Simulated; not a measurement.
# Stretching a chain: linear Rh chain

Runs of a linear Rh chain, by PBE; each point is a run of its own.

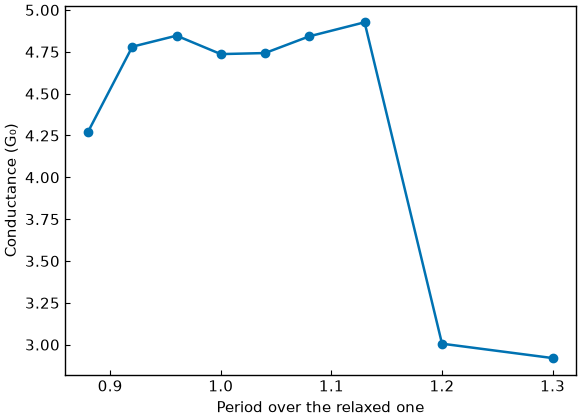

At the relaxed period the conductance is 4.74 G₀; squeezed to 0.88 of it the chain has 4.27 and drawn out to 1.30 it has 2.92. Single conductances are uncertain: the largest of the program's own error estimates, for resonances and band edges, reaches 14 %, and others add to it. The sizes of the chain's magnetic moments add up to 0.0 μB a cell at 0.88 and 2.1 at 1.3. They change most between 1.13 and 1.2, from 0.8 to 2.0 μB, where the conductance goes from 4.93 to 3.01 G₀; runs started from other moments may change elsewhere. The atoms stay evenly spaced along the axis here, where a real chain might bend, pair up or break. The values count the open channels of a perfect chain, without contacts. Thermal smearing or an odd number of channels over both spins keeps some of them from being whole numbers.

| Period over the relaxed one | Conductance (G₀) |
| --- | --- |
| 0.88 | 4.3 |
| 0.92 | 4.8 |
| 0.96 | 4.8 |
| 1 | 4.7 |
| 1.04 | 4.7 |
| 1.08 | 4.8 |
| 1.13 | 4.9 |
| 1.2 | 3.0 |
| 1.3 | 2.9 |

Unless a measurement is named, the values are calculated.

Measured cost of this study's runs, whether or not they are used above (SCF and transmission, PBE, spin-polarised, Rh, 1 atom, cutoff 420 eV), all on 4 threads of Arm Neoverse V1, shared host:

| k-mesh | wall time |
| --- | --- |
| 1×1×41 | 24 s |
| 1×1×39 | 21 s |
| 1×1×38 | 19 s |
| 1×1×36 | 18 s |
| 1×1×35 | 17 s |
| 1×1×34 | 17 s |
| 1×1×32 | 26 s |
| 1×1×30 | 26 s |
| 1×1×28 | 18 s |
